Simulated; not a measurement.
# Dielectric response of CaF2 (110) films, part 4 of 7

How well do thin fluorite CaF2 (110) films screen a perpendicular field?

Plane-wave DFT, PBE, built-in PAW (the session's first sound run).

So far. Step 17 (Atoms held, 18 atoms, units 6, field 0.05 V/Å): The dipole is 0.0398 e·Å, and the gap on the mesh 5.453 eV. Step 18 (Single point, 18 atoms, units 6, field -0.05 V/Å): The dipole is -0.0398 e·Å, and the gap on the mesh 5.454 eV.

### Step 19. Response with the atoms held, 18 atoms, units 6

This step: plane-wave DFT, PBE, built-in PAW; response to a field along the normal, atoms held.

Local field over the applied field, running mean. From the potentials at -0.05 and 0.05 V/Å; running mean over 1.93 Å, taken twice. The local field over applied field by z:

```csv
z (Å),local field over applied field
5,0.998
6,0.984
7,0.896
8,0.676
9,0.473
10,0.418
11,0.436
12,0.447
13,0.440
14,0.436
15,0.443
16,0.446
17,0.428
18,0.422
19,0.528
20,0.762
21,0.942
22,0.993
23,0.999
```

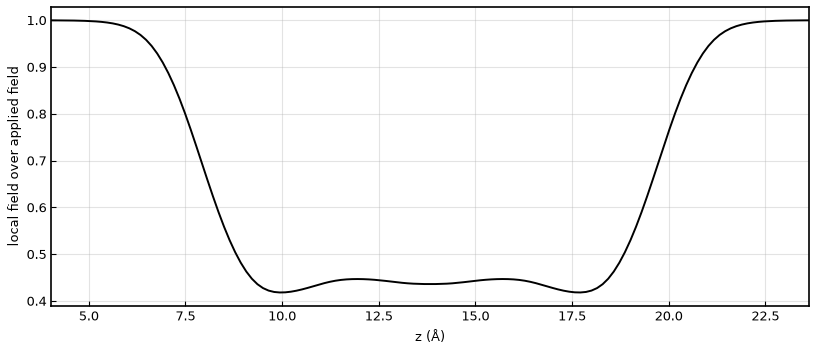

Local field over applied field against z.

The induced dipole is that of a conductor 6.83 Å thick.

### Step 20. Relaxing in the field, 18 atoms, units 6, field 0.05 V/Å

This step: plane-wave DFT, PBE, built-in PAW.

The same pair of relaxations in the field for this thickness.

Contents of input.yaml:

```yaml
crystal:
  lattice:
    - [3.86080303, 0.0, 0.0]
    - [0.0, 5.46, 0.0]
    - [0.0, 0.0, 27.6520075632]
  atoms:
    - { symbol: Ca, position: [0.5, 0.5, 0.3288407613] }
    - { symbol: F, position: [0.0, 0.738736679, 0.3220710636] }
    - { symbol: F, position: [0.0, 0.261263321, 0.3220710636] }
    - { symbol: Ca, position: [0.0, 0.0, 0.3898999244] }
    - { symbol: F, position: [0.5, 0.249893829, 0.3942141774] }
    - { symbol: F, position: [0.5, 0.750106171, 0.3942141774] }
    - { symbol: Ca, position: [0.5, 0.5, 0.4662241984] }
    - { symbol: F, position: [0.0, 0.7508463684, 0.4639931127] }
    - { symbol: F, position: [0.0, 0.2491536316, 0.4639931127] }
    - { symbol: Ca, position: [0.0, 0.0, 0.5337758063] }
    - { symbol: F, position: [0.5, 0.250846359, 0.5360068863] }
    - { symbol: F, position: [0.5, 0.749153641, 0.5360068863] }
    - { symbol: Ca, position: [0.5, 0.5, 0.6101000793] }
    - { symbol: F, position: [0.0, 0.7498938372, 0.6057858208] }
    - { symbol: F, position: [0.0, 0.2501061628, 0.6057858208] }
    - { symbol: Ca, position: [0.0, 0.0, 0.6711592395] }
    - { symbol: F, position: [0.5, 0.2387366749, 0.6779289347] }
    - { symbol: F, position: [0.5, 0.7612633251, 0.6779289347] }
kpoints:
  mp_grid: { grid: [8, 6, 1] }
hamiltonian:
  xc: pbe
scf:
  occupations: { method: fixed }
  convergence: { dr2_threshold: 1.0e-10 }
efield:
  axis: 3
  dipole_correction: true
  ramp_position: 0.97
  ramp_width: 0.06
  amplitude: 0.05
relax:
  f_tol: 0.0006
  max_steps: 70
output:
  write_potential: true
  write_density: true
  volumetric_format: npy
```

Run with:

```sh
dft run input.yaml --threads 16 --pin off --max-ram 32768MiB --backend cpu --events-out ev --progress --plain --runs-dir out
```

Numbers of over 12 decimals in the logs are rounded to 6 here.

The log of the run:

```text
[...]
Crystal: 18 atoms, lattice volume = 582.904 Å³
Basis set: ecut = 420 eV, 11391 PW (Γ), exchange–correlation on 54×80×384 points (8 copies of the dense FFT grid, shifted against one another)
Bands: 90, of which v1, the nominal top of the filled ones, is band 72 counted from 1 (71 counted from 0)
Symmetry: 4 space group operations
k-points: 20 of 48
[...]
- { symbol: Ca, position: [0.0, 0, 0.533856] }
    - { symbol: F, position: [0.5, 0.250777, 0.535947] }
    - { symbol: F, position: [0.5, 0.749223, 0.535947] }
    - { symbol: Ca, position: [0.5, 0.5, 0.610149] }
    - { symbol: F, position: [0.0, 0.749901, 0.605744] }
    - { symbol: F, position: [0.0, 0.250099, 0.605744] }
    - { symbol: Ca, position: [0.0, 0, 0.671231] }
    - { symbol: F, position: [0.5, 0.238747, 0.677811] }
    - { symbol: F, position: [0.5, 0.761253, 0.677811] }
[key lines of the parts left out:]
SCF converged after 5 iterations
Free energy (F): -20637.313947 eV
Fermi energy:    -2.273191 eV
Dipole field:    D = 0.019861 V/Å  (p = 0.063978 e·Å, saw-weighted, corrected)
```

Run time: 30 s. Hardware: 16 threads of Arm Neoverse V1, shared host; peak memory 3.9 GiB.

Hardly anything moved in the relaxation; the energy changed by under 0.2 meV an atom.

The relaxation took 4 steps and lowered the energy by 6.1e-4 eV; the largest force on the free atoms ends at 5.5e-4 eV/Å.

The dipole is 0.0640 e·Å, and the gap on the mesh 5.632 eV.

### Step 21. Relaxing in the field, 18 atoms, units 6, field -0.05 V/Å

The opposite sign, again from the field-free geometry; the difference of the two cancels what relaxes without a field.

Edit input.yaml of step 20 so:

```diff
@@ -36,3 +36,3 @@
   ramp_width: 0.06
-  amplitude: 0.05
+  amplitude: -0.05
 relax:
```

The log of the run:

```text
[...]
Crystal: 18 atoms, lattice volume = 582.904 Å³
Basis set: ecut = 420 eV, 11391 PW (Γ), exchange–correlation on 54×80×384 points (8 copies of the dense FFT grid, shifted against one another)
Bands: 90, of which v1, the nominal top of the filled ones, is band 72 counted from 1 (71 counted from 0)
Symmetry: 4 space group operations
k-points: 20 of 48
[...]
- { symbol: Ca, position: [0, 0, 0.533668] }
    - { symbol: F, position: [0.5, 0.250825, 0.536033] }
    - { symbol: F, position: [0.5, 0.749175, 0.536033] }
    - { symbol: Ca, position: [0.5, 0.5, 0.609978] }
    - { symbol: F, position: [0, 0.749771, 0.605779] }
    - { symbol: F, position: [0, 0.250229, 0.605779] }
    - { symbol: Ca, position: [0, 0, 0.671018] }
    - { symbol: F, position: [0.5, 0.238790, 0.677978] }
    - { symbol: F, position: [0.5, 0.761210, 0.677978] }
[key lines of the parts left out:]
SCF converged after 5 iterations
Free energy (F): -20637.313947 eV
Fermi energy:    -2.273192 eV
Dipole field:    D = -0.019861 V/Å  (p = -0.063979 e·Å, saw-weighted, corrected)
```

Run time: 30 s. Hardware: 16 threads; peak memory 3.9 GiB; 7.6 min of CPU time.

Hardly anything moved in the relaxation; the energy changed by under 0.2 meV an atom.

The relaxation took 4 steps and lowered the energy by 6.1e-4 eV; the largest force on the free atoms ends at 5.5e-4 eV/Å.

The dipole is -0.0640 e·Å, and the gap on the mesh 5.632 eV.

### Step 22. Response with the atoms relaxed, 18 atoms, units 6

This step: plane-wave DFT, PBE, built-in PAW; response to a field along the normal, atoms relaxed.

Local field over the applied field, running mean. From the potentials at -0.05 and 0.05 V/Å; running mean over 1.93 Å, taken twice. The local field over applied field by z:

```csv
z (Å),local field over applied field
5,0.999
6,0.983
7,0.839
8,0.481
9,0.131
10,-0.00121
11,0.0954
12,0.180
13,0.104
14,0.0638
15,0.149
16,0.196
17,0.0243
18,-0.0328
19,0.261
20,0.648
21,0.905
22,0.993
23,0.999
```

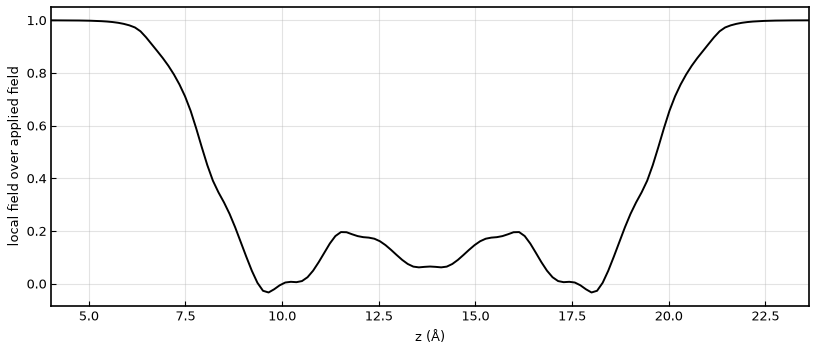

Local field over applied field, plotted against z.

The induced dipole is that of a conductor 10.98 Å thick.

### Step 23. Relaxation, 21 atoms, units 7

This step: plane-wave DFT, PBE, built-in PAW.

System of this step: CaF2 (110), 7 units. The cell holds 21 atoms: 7 Ca and 14 F. Its edges and angles: a = 3.861 Å, b = 5.460 Å, c = 29.582 Å, α = 90.0°, β = 90.0°, γ = 90.0°. It derives from CaF2 (fluorite CaF2). Vacuum lies along c.

The next thickness, treated alike, so that differences show the interior and the faces cancel.

Contents of input.yaml:

```yaml
crystal:
  lattice:
    - [3.86080303, 0.0, 0.0]
    - [0.0, 5.46, 0.0]
    - [0.0, 0.0, 29.5824090758]
  atoms:
    - { symbol: Ca, position: [0.5, 0.5, 0.3042348572] }
    - { symbol: F, position: [0.0, 0.75, 0.3042348572] }
    - { symbol: F, position: [0.0, 0.25, 0.3042348572] }
    - { symbol: Ca, position: [0.0, 0.0, 0.3694899048] }
    - { symbol: F, position: [0.5, 0.25, 0.3694899048] }
    - { symbol: F, position: [0.5, 0.75, 0.3694899048] }
    - { symbol: Ca, position: [0.5, 0.5, 0.4347449524] }
    - { symbol: F, position: [0.0, 0.75, 0.4347449524] }
    - { symbol: F, position: [0.0, 0.25, 0.4347449524] }
    - { symbol: Ca, position: [0.0, 0.0, 0.5] }
    - { symbol: F, position: [0.5, 0.25, 0.5] }
    - { symbol: F, position: [0.5, 0.75, 0.5] }
    - { symbol: Ca, position: [0.5, 0.5, 0.5652550476] }
    - { symbol: F, position: [0.0, 0.75, 0.5652550476] }
    - { symbol: F, position: [0.0, 0.25, 0.5652550476] }
    - { symbol: Ca, position: [0.0, 0.0, 0.6305100952] }
    - { symbol: F, position: [0.5, 0.25, 0.6305100952] }
    - { symbol: F, position: [0.5, 0.75, 0.6305100952] }
    - { symbol: Ca, position: [0.5, 0.5, 0.6957651428] }
    - { symbol: F, position: [0.0, 0.75, 0.6957651428] }
    - { symbol: F, position: [0.0, 0.25, 0.6957651428] }
kpoints:
  mp_grid: { grid: [8, 6, 1] }
hamiltonian:
  xc: pbe
scf:
  occupations: { method: fixed }
  convergence: { dr2_threshold: 1.0e-09 }
efield:
  axis: 3
  dipole_correction: true
  ramp_position: 0.97
  ramp_width: 0.06
relax:
  f_tol: 0.003
  max_steps: 100
output:
  write_potential: true
  write_density: true
  volumetric_format: npy
```

The log of the run:

```text
[...]
Crystal: 21 atoms, lattice volume = 623.597 Å³
Basis set: ecut = 420 eV, 12237 PW (Γ), exchange–correlation on 54×80×400 points (8 copies of the dense FFT grid, shifted against one another)
Bands: 105, of which v1, the nominal top of the filled ones, is band 84 counted from 1 (83 counted from 0)
Symmetry: 4 space group operations
k-points: 20 of 48
[...]
- { symbol: F, position: [0, 0.750965, 0.566649] }
    - { symbol: F, position: [0, 0.249035, 0.566649] }
    - { symbol: Ca, position: [0, -1.210342561295522e-19, 0.635789] }
    - { symbol: F, position: [0.5, 0.249891, 0.632159] }
    - { symbol: F, position: [0.5, 0.750109, 0.632159] }
    - { symbol: Ca, position: [0.5, 0.5, 0.693320] }
    - { symbol: F, position: [0, 0.738802, 0.699454] }
    - { symbol: F, position: [0, 0.261198, 0.699454] }
[key lines of the parts left out:]
SCF converged after 5 iterations
Free energy (F): -24077.110545 eV
Fermi energy:    -1.870317 eV
Dipole field:    D = 0.000000 V/Å  (p = 0.000001 e·Å, saw-weighted, corrected)
Work function:   Φ+ = 6.7139 eV   Φ− = 6.7139 eV
```

It took 67 s on 16 threads; peak memory 4.8 GiB; 17 min of CPU time.

Relaxation path:

```csv
step,energy less that of the first step (eV),largest force component (eV/Å)
1,0.0000,1.2025
2,-0.1807,0.5588
3,-0.3163,0.1327
4,-0.3210,0.1172
5,-0.3234,0.0470
6,-0.3239,0.0046
7,-0.3239,0.0002
```

Forces are held to the 4 operations that the run works with; a distortion that breaks them can't arise in this run.

The atoms that moved most (Å):

```csv
atom,dx,dy,dz,length
Ca16,0.000,0.000,0.156,0.156
Ca4,0.000,0.000,-0.156,0.156
F2,0.000,-0.061,-0.109,0.125
F3,0.000,0.061,-0.109,0.125
F20,0.000,-0.061,0.109,0.125
F21,0.000,0.061,0.109,0.125
Ca1,0.000,0.000,0.072,0.072
Ca19,0.000,0.000,-0.072,0.072
```

The relaxation took 7 steps and lowered the energy by 0.32 eV; the largest force on the free atoms ends at 1.6e-4 eV/Å.

The gap is 5.70 eV, with the valence edge 6.71 eV and the conduction edge 1.01 eV under the upper vacuum level.

### Step 24. Single point on the relaxed film, 21 atoms, units 7

The next thickness, treated alike, so that differences show the interior and the faces cancel.

Contents of input.yaml:

```yaml
crystal:
  lattice:
    - [3.86080303, 0.0, 0.0]
    - [0.0, 5.46, 0.0]
    - [0.0, 0.0, 29.5824090758]
  atoms:
    - { symbol: Ca, position: [0.5, 0.5, 0.306680163] }
    - { symbol: F, position: [0.0, 0.7388023655, 0.3005458306] }
    - { symbol: F, position: [0.0, 0.2611976345, 0.3005458306] }
    - { symbol: Ca, position: [0.0, 0.0, 0.3642108165] }
    - { symbol: F, position: [0.5, 0.2498909775, 0.3678410165] }
    - { symbol: F, position: [0.5, 0.7501090225, 0.3678410165] }
    - { symbol: Ca, position: [0.5, 0.5, 0.4345278228] }
    - { symbol: F, position: [0.0, 0.750965053, 0.4333512127] }
    - { symbol: F, position: [0.0, 0.249034947, 0.4333512127] }
    - { symbol: Ca, position: [0.0, 0.0, 0.5000000006] }
    - { symbol: F, position: [0.5, 0.2508543619, 0.5000000003] }
    - { symbol: F, position: [0.5, 0.7491456381, 0.5000000003] }
    - { symbol: Ca, position: [0.5, 0.5, 0.5654721781] }
    - { symbol: F, position: [0.0, 0.7509650522, 0.5666487869] }
    - { symbol: F, position: [0.0, 0.2490349478, 0.5666487869] }
    - { symbol: Ca, position: [0.0, 0.0, 0.6357891843] }
    - { symbol: F, position: [0.5, 0.2498909776, 0.632158983] }
    - { symbol: F, position: [0.5, 0.7501090224, 0.632158983] }
    - { symbol: Ca, position: [0.5, 0.5, 0.6933198372] }
    - { symbol: F, position: [0.0, 0.7388023657, 0.6994541688] }
    - { symbol: F, position: [0.0, 0.2611976343, 0.6994541688] }
kpoints:
  mp_grid: { grid: [8, 6, 1] }
hamiltonian:
  xc: pbe
scf:
  occupations: { method: fixed }
  convergence: { dr2_threshold: 1.0e-09 }
efield:
  axis: 3
  dipole_correction: true
  ramp_position: 0.97
  ramp_width: 0.06
output:
  eigenvalues: true
  write_potential: true
  write_density: true
  volumetric_format: npy
```

The log of the run:

```text
[...]
Crystal: 21 atoms, lattice volume = 623.597 Å³
Basis set: ecut = 420 eV, 12237 PW (Γ)
Bands: 105, of which v1, the nominal top of the filled ones, is band 84 counted from 1 (83 counted from 0)
Symmetry: 4 space group operations
k-points: 20 of 48
[...]
k-point 1: bands = [... 80 lower, -2.5922, -2.5485, -2.0182, -2.0175, 3.9746, 3.9927, 5.0549, 5.3730, ... 17 higher]
  k-point 2: bands = [... 80 lower, -2.6552, -2.6056, -2.3732, -2.3719, 4.3547, 4.3626, 5.4903, 5.7029, ... 17 higher]
  k-point 19: bands = [... 80 lower, -2.6353, -2.5554, -2.5472, -2.5467, 5.8927, 5.8929, 5.8930, 5.9637, ... 17 higher]
[key lines of the parts left out:]
SCF converged after 8 iterations
Free energy (F): -24077.111630 eV
Fermi energy:    -1.870348 eV
Dipole field:    D = 0.000000 V/Å  (p = 0.000001 e·Å, saw-weighted, corrected)
Work function:   Φ+ = 6.7139 eV   Φ− = 6.7140 eV
```

Elapsed: 17 s, on 16 threads; peak memory 4.8 GiB; 4.3 min of CPU time.

The gap is 5.70 eV, with the valence edge 6.71 eV and the conduction edge 1.01 eV under the upper vacuum level.

### Step 25. Single point, 21 atoms, units 7, field 0.05 V/Å

Edit input.yaml of step 24 so:

```diff
@@ -33,3 +33,3 @@
   occupations: { method: fixed }
-  convergence: { dr2_threshold: 1.0e-09 }
+  convergence: { dr2_threshold: 1.0e-10 }
 efield:
@@ -39,4 +39,4 @@
   ramp_width: 0.06
+  amplitude: 0.05
 output:
-  eigenvalues: true
   write_potential: true
```

The log of the run:

```text
[...]
Crystal: 21 atoms, lattice volume = 623.597 Å³
Basis set: ecut = 420 eV, 12237 PW (Γ)
Bands: 105, of which v1, the nominal top of the filled ones, is band 84 counted from 1 (83 counted from 0)
Symmetry: 4 space group operations
k-points: 20 of 48
[...]
k-point 0: bands = [... 80 lower, -2.4694, -2.3625, -1.9987, -1.7424, 3.6441, 4.0345, 4.7733, 5.1652, ... 17 higher]
  k-point 1: bands = [... 80 lower, -2.5235, -2.5128, -2.1461, -1.8897, 3.7835, 4.1778, 4.9276, 5.3537, ... 17 higher]
  k-point 2: bands = [... 80 lower, -2.6246, -2.5217, -2.5000, -2.2448, 4.1578, 4.5547, 5.3478, 5.5582, ... 17 higher]
  k-point 19: bands = [... 80 lower, -2.6506, -2.6496, -2.4823, -2.4310, 5.7312, 5.8264, 5.9281, 6.0113, ... 17 higher]
[key lines of the parts left out:]
SCF converged after 12 iterations
Free energy (F): -24077.112786 eV
Fermi energy:    -1.742416 eV
Dipole field:    D = 0.013409 V/Å  (p = 0.046210 e·Å, saw-weighted, corrected)
```

It took 19 s on 16 threads; peak memory 4.8 GiB.

The dipole is 0.0462 e·Å, and the gap on the mesh 5.386 eV.

### Step 26. Single point, 21 atoms, units 7, field -0.05 V/Å

Edit input.yaml of step 25 so:

```diff
@@ -39,3 +39,3 @@
   ramp_width: 0.06
-  amplitude: 0.05
+  amplitude: -0.05
 output:
```

The log of the run:

```text
[...]
Crystal: 21 atoms, lattice volume = 623.597 Å³
Basis set: ecut = 420 eV, 12237 PW (Γ)
Bands: 105, of which v1, the nominal top of the filled ones, is band 84 counted from 1 (83 counted from 0)
Symmetry: 4 space group operations
k-points: 20 of 48
[...]
k-point 0: bands = [... 80 lower, -2.4694, -2.3625, -1.9987, -1.7424, 3.6441, 4.0345, 4.7733, 5.1652, ... 17 higher]
  k-point 1: bands = [... 80 lower, -2.5235, -2.5128, -2.1461, -1.8897, 3.7835, 4.1778, 4.9276, 5.3537, ... 17 higher]
  k-point 2: bands = [... 80 lower, -2.6246, -2.5217, -2.5000, -2.2448, 4.1578, 4.5547, 5.3478, 5.5582, ... 17 higher]
  k-point 19: bands = [... 80 lower, -2.6506, -2.6496, -2.4823, -2.4310, 5.7312, 5.8264, 5.9281, 6.0113, ... 17 higher]
[key lines of the parts left out:]
SCF converged after 12 iterations
Free energy (F): -24077.112786 eV
Fermi energy:    -1.742417 eV
Dipole field:    D = -0.013409 V/Å  (p = -0.046209 e·Å, saw-weighted, corrected)
```

Elapsed: 19 s, on 16 threads; peak memory 4.8 GiB; 4.9 min of CPU time.

The dipole is -0.0462 e·Å, and the gap on the mesh 5.386 eV.

### Step 27. Response with the atoms held, 21 atoms, units 7

This step: plane-wave DFT, PBE, built-in PAW; response to a field along the normal, atoms held.

Local field over the applied field, running mean. From the potentials at -0.05 and 0.05 V/Å; running mean over 1.93 Å, taken twice. The local field over applied field by z:

```csv
z (Å),local field over applied field
4,1.000
6,0.984
8,0.671
10,0.419
12,0.445
14,0.439
16,0.439
18,0.444
20,0.424
22,0.775
24,0.994
```

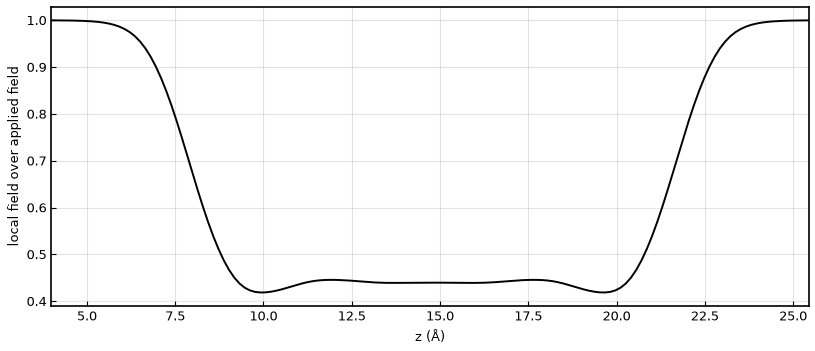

Local field over applied field against z.

The induced dipole is that of a conductor 7.93 Å thick.

### Step 28. Relaxation, 27 atoms, units 9

This step: plane-wave DFT, PBE, built-in PAW.

System of this step: CaF2 (110), 9 units. The cell holds 27 atoms: 9 Ca and 18 F. Cell: a = 3.861 Å, b = 5.460 Å, c = 33.443 Å, α = 90.0°, β = 90.0°, γ = 90.0°. It derives from CaF2 (fluorite CaF2). Vacuum lies along c.

The next thickness, treated alike, so that differences show the interior and the faces cancel.

Contents of input.yaml:

```yaml
crystal:
  lattice:
    - [3.86080303, 0.0, 0.0]
    - [0.0, 5.46, 0.0]
    - [0.0, 0.0, 33.4432121011]
  atoms:
    - { symbol: Ca, position: [0.5, 0.5, 0.2691129062] }
    - { symbol: F, position: [0.0, 0.75, 0.2691129062] }
    - { symbol: F, position: [0.0, 0.25, 0.2691129062] }
    - { symbol: Ca, position: [0.0, 0.0, 0.3268346796] }
    - { symbol: F, position: [0.5, 0.25, 0.3268346796] }
    - { symbol: F, position: [0.5, 0.75, 0.3268346796] }
    - { symbol: Ca, position: [0.5, 0.5, 0.3845564531] }
    - { symbol: F, position: [0.0, 0.75, 0.3845564531] }
    - { symbol: F, position: [0.0, 0.25, 0.3845564531] }
    - { symbol: Ca, position: [0.0, 0.0, 0.4422782265] }
    - { symbol: F, position: [0.5, 0.25, 0.4422782265] }
    - { symbol: F, position: [0.5, 0.75, 0.4422782265] }
    - { symbol: Ca, position: [0.5, 0.5, 0.5] }
    - { symbol: F, position: [0.0, 0.75, 0.5] }
    - { symbol: F, position: [0.0, 0.25, 0.5] }
    - { symbol: Ca, position: [0.0, 0.0, 0.5577217735] }
    - { symbol: F, position: [0.5, 0.25, 0.5577217735] }
    - { symbol: F, position: [0.5, 0.75, 0.5577217735] }
    - { symbol: Ca, position: [0.5, 0.5, 0.6154435469] }
    - { symbol: F, position: [0.0, 0.75, 0.6154435469] }
    - { symbol: F, position: [0.0, 0.25, 0.6154435469] }
    - { symbol: Ca, position: [0.0, 0.0, 0.6731653204] }
    - { symbol: F, position: [0.5, 0.25, 0.6731653204] }
    - { symbol: F, position: [0.5, 0.75, 0.6731653204] }
    - { symbol: Ca, position: [0.5, 0.5, 0.7308870938] }
    - { symbol: F, position: [0.0, 0.75, 0.7308870938] }
    - { symbol: F, position: [0.0, 0.25, 0.7308870938] }
kpoints:
  mp_grid: { grid: [8, 6, 1] }
hamiltonian:
  xc: pbe
scf:
  occupations: { method: fixed }
  convergence: { dr2_threshold: 1.0e-09 }
efield:
  axis: 3
  dipole_correction: true
  ramp_position: 0.97
  ramp_width: 0.06
relax:
  f_tol: 0.003
  max_steps: 100
output:
  write_potential: true
  write_density: true
  volumetric_format: npy
```

The log of the run:

```text
[...]
Crystal: 27 atoms, lattice volume = 704.982 Å³
Basis set: ecut = 420 eV, 13813 PW (Γ), exchange–correlation on 54×80×450 points (8 copies of the dense FFT grid, shifted against one another)
Bands: 135, of which v1, the nominal top of the filled ones, is band 108 counted from 1 (107 counted from 0)
Symmetry: 4 space group operations
k-points: 20 of 48
[...]
- { symbol: Ca, position: [0.5, 0.5, 0.616495] }
[...]
- { symbol: Ca, position: [0, 0, 0.678908] }
    - { symbol: F, position: [0.5, 0.249881, 0.675613] }
    - { symbol: F, position: [0.5, 0.750119, 0.675613] }
    - { symbol: Ca, position: [0.5, 0.5, 0.729700] }
    - { symbol: F, position: [0, 0.738795, 0.735167] }
    - { symbol: F, position: [0, 0.261205, 0.735167] }
[key lines of the parts left out:]
SCF converged after 5 iterations
Free energy (F): -30956.728479 eV
Fermi energy:    -1.204742 eV
Dipole field:    D = -0.000000 V/Å  (p = -0.000000 e·Å, saw-weighted, corrected)
Work function:   Φ+ = 6.7205 eV   Φ− = 6.7203 eV
```

Elapsed: 1.9 min, on 16 threads; peak memory 6.8 GiB; 29 min of CPU time.

The relaxation took 7 steps and lowered the energy by 0.34 eV; the largest force on the free atoms ends at 7.5e-5 eV/Å.

The gap is 5.71 eV, with the valence edge 6.72 eV and the conduction edge 1.01 eV under the upper vacuum level.

(Continued in part 5 of 7.)

[Logs are printed without paths, hosts, clocks, repeated set-up lines and the standing remarks that a program may print on its own settings, such as how far it seeks lower states.]

[Hosts, paths, dates, database ids (printed as entryN), source tags and the programs' standing remarks are cut or masked in the printed files.]

[Maps of the electrostatic potential energy from the program leave out the sawtooth potential of an applied field or a dipole correction, so their vacuum need not be flat; planar profiles and work functions include it.]
